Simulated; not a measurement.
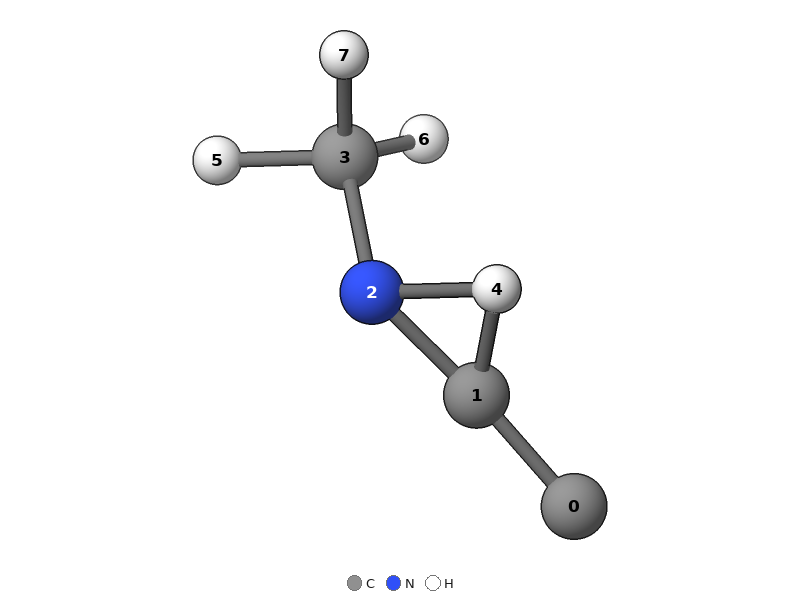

The picture shows the input geometry. Atoms are numbered from 0, in the order of the input.

Input file:

```yaml
crystal:
  periodic: [false, false, false]
  atoms:
    - {symbol: C, position_ang: [0.786325, 1.958195, -0.727904]}
    - {symbol: C, position_ang: [0.608507, 0.812326, -0.280367]}
    - {symbol: N, position_ang: [0.584379, -0.341049, 0.182136]}
    - {symbol: C, position_ang: [-0.543915, -1.133146, 0.414537]}
    - {symbol: H, position_ang: [0.474860, 0.609469, 0.751422]}
    - {symbol: H, position_ang: [-0.352239, -2.093409, -0.101725]}
    - {symbol: H, position_ang: [-1.507248, -0.693376, 0.164251]}
    - {symbol: H, position_ang: [-0.471993, -1.462528, 1.468858]}
basis:
  gaussian: {orbitals: def2-SVP}
total_charge: 1
hamiltonian: {xc: pbe, dispersion: d4}
relax: {f_tol: 0.03, max_steps: 250}
```

It was started with:

```sh
dft run in.yaml --threads 2 --pin off --events-out ev --progress --plain --max-ram 4352MiB
```

Output (its end):

```
mean field -4643.08834515 eV, -170.6303494860 hartree, gradient 1.4e-5 eV, S^2 0.000000; 3 other end points of the search recorded, 0 dependent functions left out
the calculation of the forces begins
reference -4643.08837107 eV, -170.6303504383 hartree; 14, 14 occupied and 62, 62 virtual orbitals, 878 factors
Total energy: -4643.18577395 eV, -170.6339299284 hartree
Atom 0 at     0.302587     2.189341    -0.899818 Å, force     0.004868    -0.005550     0.002368 eV/Å
Atom 1 at     0.469095     0.957592    -0.405007 Å, force    -0.026528    -0.011625     0.003809 eV/Å
Atom 2 at     0.467838    -0.075255     0.348588 Å, force     0.011318     0.022815    -0.008105 eV/Å
Atom 3 at    -0.564709    -1.096207     0.430367 Å, force     0.012467    -0.010978     0.002092 eV/Å
Atom 4 at     1.296093    -0.208293     0.973532 Å, force    -0.012148    -0.016827     0.002724 eV/Å
Atom 5 at    -0.093960    -2.078410     0.185363 Å, force     0.000854     0.000907     0.001706 eV/Å
Atom 6 at    -1.398988    -0.862805    -0.253225 Å, force     0.005050     0.012825    -0.007685 eV/Å
Atom 7 at    -0.899280    -1.169482     1.491409 Å, force     0.004119     0.008435     0.003093 eV/Å
Dipole moment:     0.133512    -0.690700     0.400461 e Å
```

Time and hardware: the calculation behind this (8 atoms in its input) took 32 s on 2 threads of Arm Neoverse V2. The host was shared, and the program was a development build.
